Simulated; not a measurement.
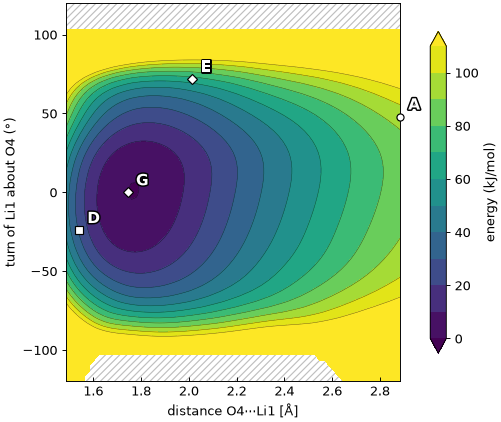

CH2LiO2, charge +1. The turn is about an axis along (0.79, 0.61, 0.07) in the frame of the relaxed pair, normal to the line between the partners. Coordinates scanned: (1) distance O4···Li1; (2) turn of Li1 about O4. The grid has 11 × 11 points. At 18 points there is no value (left out of the scan, as a rule where atoms come close). Points are written as (first, second). Energies: kJ/mol, counted from the lowest grid point. These are results of RKS PBE0-D4/def2-TZVPD, not measurements.

In the figure: filled contours, one colour for all values above the top of the scale, hatched blanks where no value was computed, lettered points. Between grid points the surface is interpolated.

**Is D the lowest point of the computed grid?**

No. D lies 29 kJ/mol above the lowest grid point, which is at (1.744 Å, 0°).

**Rank the lettered points by energy, lowest first.**

G (0 kJ/mol), D (29 kJ/mol), E (67 kJ/mol), A (94 kJ/mol).

Run time: the run behind this (6 atoms in its input) needed 6.9 min of wall time on one thread of Arm Neoverse V2. The command was `dft run input.yaml --threads 1 --pin off --max-ram 2560MiB --backend cpu --events-out ev --progress --plain --runs-dir out`. The host was shared with other jobs. The program was a development build.
